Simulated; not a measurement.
**Single-point calculation of SiHClF**

SiHClF, multiplicity 2, computed with MP2/def2-TZVP, UHF.

The geometry was optimised with wB97X-V/def2-SVP.

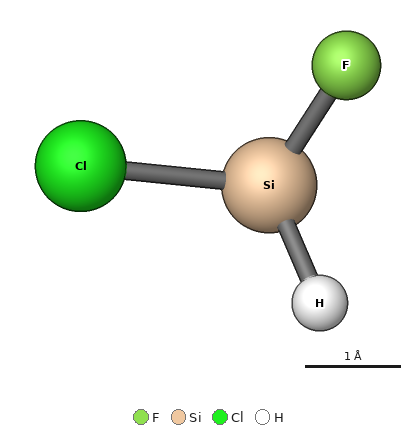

Figure 1. The input geometry (ball-and-stick view, seen at a tilt).

### Input file
```yaml
crystal:
  periodic: [false, false, false]
  atoms:
    - {symbol: F, position_ang: [-0.336391, -0.639030, 1.450859]}
    - {symbol: Si, position_ang: [0.089559, 0.049925, 0.043582]}
    - {symbol: Cl, position_ang: [-1.157677, -0.668843, -1.426978]}
    - {symbol: H, position_ang: [1.487910, -0.382652, -0.265263]}
basis:
  gaussian: {orbitals: def2-TZVP}
correlation: {method: mp2, frozen_orbitals: {Cl: 5, F: 1, H: 0, Si: 5}}
magnetization: {spin_polarized: true, initial_magnetization: 1}
```

Hardware: 1 thread of Arm Neoverse V1, 24 GiB of memory available, shared host.

Command:
```bash
dft run molecule.yaml --threads 1 --pin off --max-ram 3480MiB --events-out events.jsonl --progress --plain --runs-dir runs
```

### Log
```
Functional definition: HF
  name "HF"
  exchange = exact_x
  correlation = 0
690 factors; integrals over basis functions are off by at most 9.6e-4 eV
mean field evaluation 1: about -23089.4873 eV, gradient 2.0e1 eV
mean field evaluation 2: about -23089.5035 eV, gradient 2.0e1 eV
mean field evaluation 4: about -23091.4243 eV, gradient 2.2e0 eV
mean field evaluation 8: about -23091.5056 eV, gradient 1.6e-1 eV
mean field -23091.50627866 eV, -848.5972037556 hartree, gradient 2.1e-6 eV, S^2 0.754825; 0 other end points of the search recorded, 0 dependent functions left out
11 core orbitals not correlated: weight in the atoms' cores, before any rotation towards them, 1.000 or more for the frozen orbitals, at most 0.000 for the correlated occupied ones
reference -23091.50627866 eV, -848.5972037556 hartree; 10, 9 occupied and 90, 91 virtual orbitals, 690 factors
second order -14.37548542 eV of doubles, -0.00000000 eV of singles
Total energy: -23105.88176408 eV, -849.1254931007 hartree
```

### Results in brief

| quantity | value |
| --- | --- |
| outcome | converged |
| total energy | −849.125493 hartree |
| SCF energy | −848.597204 hartree |
| MP2 energy | −849.125493 hartree |
| correlation energy | −0.528289 hartree |
| basis functions | 111 |
| ⟨S²⟩ | 0.755 |
| SCF solution under orbital rotations | stable |
| wall time | 1.8 s |
| peak memory | 0.18 GiB |
